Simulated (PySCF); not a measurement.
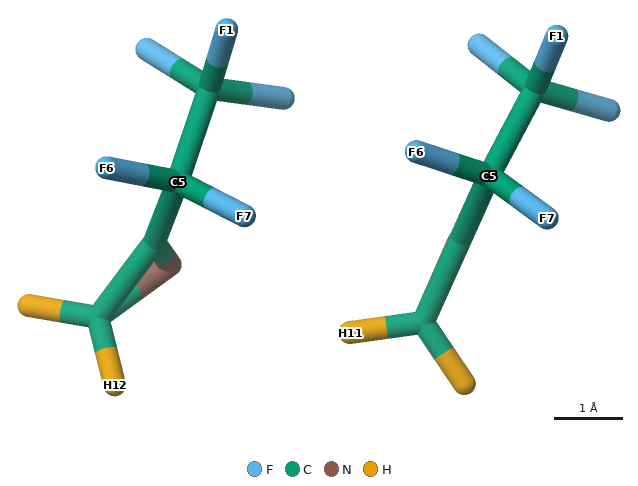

Two geometries of C₄H₂F₅N, drawn at one scale. One is the start of a relaxation, the other its converged end. Style: stick. Shown from a free direction.

Method: PBE0-D3(BJ)/def2-SVP geometry optimisation, gas phase in PySCF. 

Which geometry has the lower energy?

The right one is the relaxed one. The start comes from GFN2-xTB. Its atoms were then displaced at random by about 0.01 Å. After 16 geometry steps the energy has fallen by 15.4 kJ/mol. The atom that moves furthest after the best rigid fit is the N atom (0.57 Å). Largest moves by element: N 0.57 Å, H 0.54 Å, F 0.30 Å, C 0.19 Å. Near-neighbour distances that change, for instance: C–F 1.361 → 1.324 Å, C–C 1.475 → 1.443 Å, C–C 1.468 → 1.491 Å, C–H 1.077 → 1.096 Å. Bond angles that change, for instance: C–C–N 146.3° → 140.4°, C–C–C 147.2° → 151.1°, C–C–C 110.5° → 113.3°. Among other motions, torsion angles change about C–C by about 35°. The run took 4.3 min on 1 thread of Arm Neoverse N1, on a shared host.
